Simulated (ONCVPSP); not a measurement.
**Pseudopotential generation for C**

System: carbon (C, Z = 6), core [He], reference valence 2s1 2p3, valence charge 4.
Method: ONCV potential, PBE, scalar-relativistic, made with ONCVPSP 4.0.1.

## The input
```
# ATOM AND REFERENCE CONFIGURATION
# atsym  z   nc   nv     iexc    psfile
  C 6.00    1    2        4      upf
#
#   n    l    f
    1    0    2.00
    2    0    1.00
    2    1    3.00
#
# PSEUDOPOTENTIAL AND OPTIMIZATION
# lmax
    1
#
#   l,   rc,      ep,       ncon, nbas, qcut
    0    0.90    0.00    4    8    7.10
    1    3.92    0.00    4    8    3.90
#
# LOCAL POTENTIAL
# lloc, lpopt,  rc(5),   dvloc0
    4    5    0.85   -1.00
#
# VANDERBILT-KLEINMAN-BYLANDER PROJECTORs
# l, nproj, debl
    0    2    1.80
    1    2    1.30
#
# MODEL CORE CHARGE
# icmod, fcfact, rcfact
    0    0.00    0.00
#
# LOG DERIVATIVE ANALYSIS
# epsh1, epsh2, depsh
   -2.00    5.00    0.02
#
# OUTPUT GRID
# rlmax, drl
    6.00    0.01
#
# TEST CONFIGURATIONS
# ncnf
    4
# nvcnf
#   n    l    f
    2
    2    0    2.00
    2    1    2.00
#
    2
    2    0    2.00
    2    1    1.00
#
    2
    2    0    2.00
    2    1    0.00
#
    2
    2    0    0.00
    2    1    4.00
#
```

Hardware: 1 CPU thread, shared host.

Run as:
```bash
oncvpsp.x < C.dat > C.out
```

## The program's output (extracts)
```
ONCVPSP  (Optimized Norm-Conservinng Vanderbilt PSeudopotential)
scalar-relativistic version 4.0.1

#   n    l    f        energy (Ha)
    1    0    2.00    -1.0082046E+01
    2    0    1.00    -5.2188039E-01
    2    1    3.00    -2.0992004E-01

Reference configufation results
  iterations    22
  all-electron total energy (Ha)   -3.74532557D+01

Begin loop to  construct optimized pseudo wave functions
and semi-local pseudopoentials for all angular momenta

   Wellstate for l =  0  n =  3
     eigenvalue =   1.2781
     asymptotic potential =   1.7781
     half-point radius =  2.4886

Calculating optimized projector #   1

 for l=   0

    Fraction of norm inside rc  0.147283
    Optimizing pswf for qcut=   7.12 a_B^-1,  ecut=  25.33 Ha
    Residual kinetic energy error=  1.79D-04 Ha

    Energy error per electron        Cutoff
         Ha          eV             Ha
         0.01000     0.27211       12.76
         0.00100     0.02721       19.70
         0.00010     0.00272       44.91
         0.00001     0.00027      207.11

Calculating optimized projector #   2

 for l=   0

    Fraction of norm inside rc  0.089395
    Optimizing pswf for qcut=   7.12 a_B^-1,  ecut=  25.33 Ha
    Residual kinetic energy error=  3.13D-03 Ha

    Energy error per electron        Cutoff
         Ha          eV             Ha
         0.01000     0.27211       13.64
         0.00100     0.02721       84.09
         0.00010     0.00272      268.02
         0.00001     0.00027      307.63

   Wellstate for l =  1  n =  5
     eigenvalue =   1.0901
     asymptotic potential =   1.5901
     half-point radius =  7.1484

Calculating optimized projector #   1

 for l=   1

    Fraction of norm inside rc  0.963258
    Optimizing pswf for qcut=   3.90 a_B^-1,  ecut=   7.60 Ha
    Residual kinetic energy error=  1.13D-07 Ha

    Energy error per electron        Cutoff
         Ha          eV             Ha
         0.01000     0.27211        3.65
         0.00100     0.02721        4.80
         0.00010     0.00272        5.69
         0.00001     0.00027        6.51

Calculating optimized projector #   2

 for l=   1

    Fraction of norm inside rc  0.264277
    Optimizing pswf for qcut=   3.90 a_B^-1,  ecut=   7.60 Ha
    Residual kinetic energy error=  1.83D-05 Ha

    Energy error per electron        Cutoff
         Ha          eV             Ha
         0.01000     0.27211        4.96
         0.00100     0.02721        6.18
         0.00010     0.00272        7.12
         0.00001     0.00027        9.06

Construct Vanderbilt / Kleinmman-Bylander projectors

B matrix Hermiticity error, ll=   0
   1   2    6.7649E-05

  Orthonormal projector coefficients  6.7560E+01  5.2255E+00

B matrix Hermiticity error, ll=   1
   1   2    1.6290E-05

  Orthonormal projector coefficients -4.9902E+00 -4.6270E-01

Pseudoatom total energy   -4.667522

Diagnostic tests using Vanderbilt-Kleinman-Bylander pseudopotentials
  1 or more projectors used as specified by nproj input data

   l    rcore       rmatch      e in        delta e   norm test  slope test

   0   0.9004558   0.9277956  -0.5218804  -0.0000001   1.0000286   1.0000184
   0   0.9004558   0.9277956   1.2781196   0.0000364   1.0001678   1.0001678

   1   3.9225246   4.0416210  -0.2099200  -0.0000000   0.9995332   0.9995331
   1   3.9225246   4.0416210   1.0900800   0.0000022   0.9999746   0.9999746

 Testing for bound ghosts
   n   l    E NL Schr. Eq   E Basis Diag.   E Cutoff

   1   0       -0.521880       -0.383123    320.25

       1                       -0.301962     19.75  WARNING - GHOST(-)
   2   1       -0.209920       -0.209885     19.75

 Testing for highly-localized positive-energy ghosts
       l    <radius>/rc     E Basis Diag.   E Cutoff

Test configuration 0

   n   l     f        eae           eps        diff
   1   0  2.0000  -10.08204617
   2   0  1.0000   -0.52188039   -0.52188045   -5.89D-08
   2   1  3.0000   -0.20992004   -0.20992004   -5.06D-09

    Total energies and differences
      AE_ref= -3.74532557D+01  AE_tst= -3.74532557D+01  dif=  0.00D+00
      PS_ref= -4.66752172D+00  PS_tst= -4.66752172D+00  dif=  4.44D-15
      PSP excitation error= -4.44D-15

Test configuration 1

psatom: WARNING lschvkbb convergence error n,l,iter=   2   1   1
ea(ii),et,emin,emax -1.942379E-01 -2.136617E-01 -2.136617E-01 -2.136617E-01
run_config: WARNING for fully non-local PS atom, stg. 2
 WARNING no output for configuration 2

Test configuration 2

psatom: WARNING lschvkbb convergence error n,l,iter=   2   1   1
ea(ii),et,emin,emax -6.249131E-01 -6.874044E-01 -6.874044E-01 -6.874044E-01
run_config: WARNING for fully non-local PS atom, stg. 2
 WARNING no output for configuration 3

Test configuration 3

   n   l     f        eae           eps        diff
   1   0  2.0000  -11.33875003
   2   0  2.0000   -1.48389780   -1.37130008    1.13D-01

    Total energies and differences
      AE_ref= -3.74532557D+01  AE_tst= -3.64779494D+01  dif=  9.75D-01
      PS_ref= -4.66752172D+00  PS_tst= -3.82898067D+00  dif=  8.39D-01
      PSP excitation error=  1.37D-01

Test configuration 4

   n   l     f        eae           eps        diff
   1   0  2.0000  -10.11432822
   2   1  4.0000   -0.22387395   -0.23673734   -1.29D-02

    Total energies and differences
      AE_ref= -3.74532557D+01  AE_tst= -3.71409851D+01  dif=  3.12D-01
      PS_ref= -4.66752172D+00  PS_tst= -4.35137373D+00  dif=  3.16D-01
      PSP excitation error= -3.88D-03
```

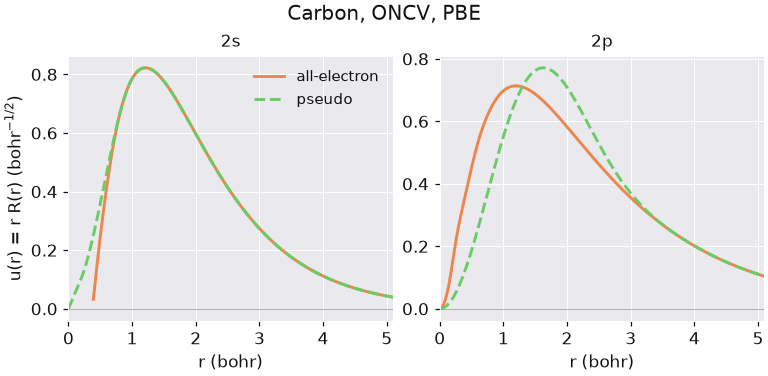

Fig. 1: Partial waves u(r) = r R(r), all-electron (solid) and pseudo (dashed). The innermost oscillations of some all-electron curves aren't drawn. Reference configuration 2s1 2p3.

- Matching radii: 2s at 0.90 bohr; 2p at 3.92 bohr. The curves merge smoothly, so the plot gives these only roughly.
- Nodes of the pseudo-waves: 2s has no node; 2p has no node. The potential isn't sound: its ghost test gives GHOST(-) flagged for p at -8.2 eV; no localised positive-energy state flagged.

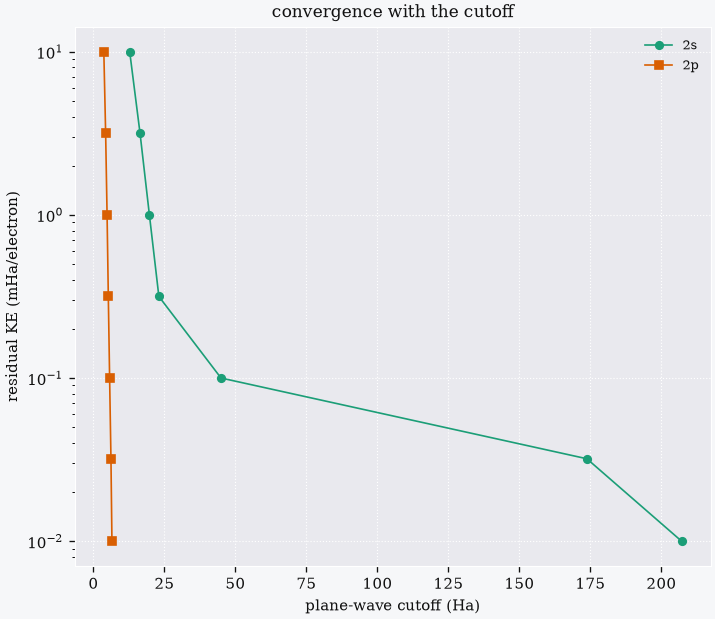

Fig. 2: Residual kinetic energy of the pseudo-waves (the first of each channel, and further valence shells) beyond the plane-wave cutoff, as the generator prints it.

- Cutoffs for the occupied states: 20 Ha for 1 mHa and 45 Ha for 0.1 mHa per electron. The first is set by 2s.
- Hardest wave at 1 mHa per electron: 2s, with rc = 0.90 bohr and qcut = 7.1 1/bohr. The optimisation minimises, but can't always remove, the kinetic energy above qcut²/2 = 25.2 Ha, and a larger rc would as a rule soften the wave at some cost in transferability.
- Cutoffs for 1 mHa per electron: 2s: 20 Ha; 2p: 4.8 Ha.

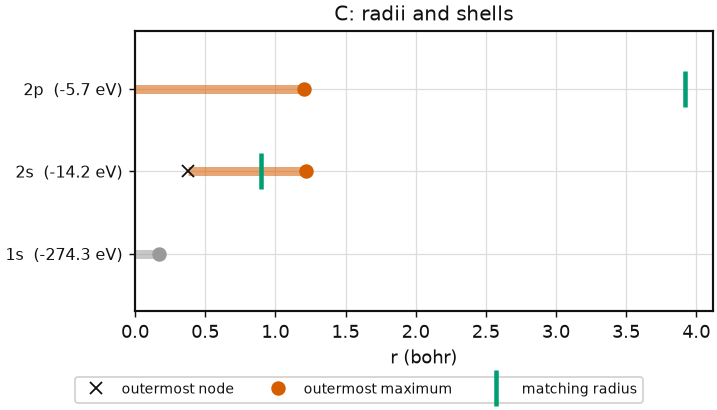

Fig. 3: Outer shells of the all-electron reference atom: each bar runs from the outermost node (or the nucleus) to the outermost maximum of u(r); the tick is the radius chosen for the pseudo-wave. Shells without a tick have no pseudo-wave of their own. Levels, nodes and maxima are from ld1.x, scalar-relativistic.

- Radii against the shells: 2s: 0.90 bohr, between node and maximum; 2p: 3.92 bohr, outside the maximum.

## Key numbers

- outcome: generated, with a ghost state
- cutoffs needed: 20 Ha and 45 Ha (the cutoffs at which the residual kinetic energy of the hardest occupied pseudo-wave falls to 1 and 0.1 mHa per electron)
- ghost test: GHOST(-) flagged for p at -8.2 eV; no localised positive-energy state flagged
- configuration tests: 2 of 4 tests not solved
- largest excitation error among the tests solved: +3728 meV (all-electron minus pseudo) for 2s2 2p0
- range over which the phases arctan(r R′/R) at the test radius agree within 0.05 rad (a looser test near the poles than one of phase shifts): s: over the whole range computed; p: not judged, since its reference level lies on a steep step; d: not judged, local potential alone; f: not judged, local potential alone
- wall time: 2.4 s

## Notes

The potential has a bound ghost state, so it can't be used as it stands. An excitation error of 3728 meV in its own tests makes this a poorly transferable potential. Warnings of the program, in the generation or the tests: psatom: WARNING lschvkbb convergence error n,l,iter= 2 1 1.
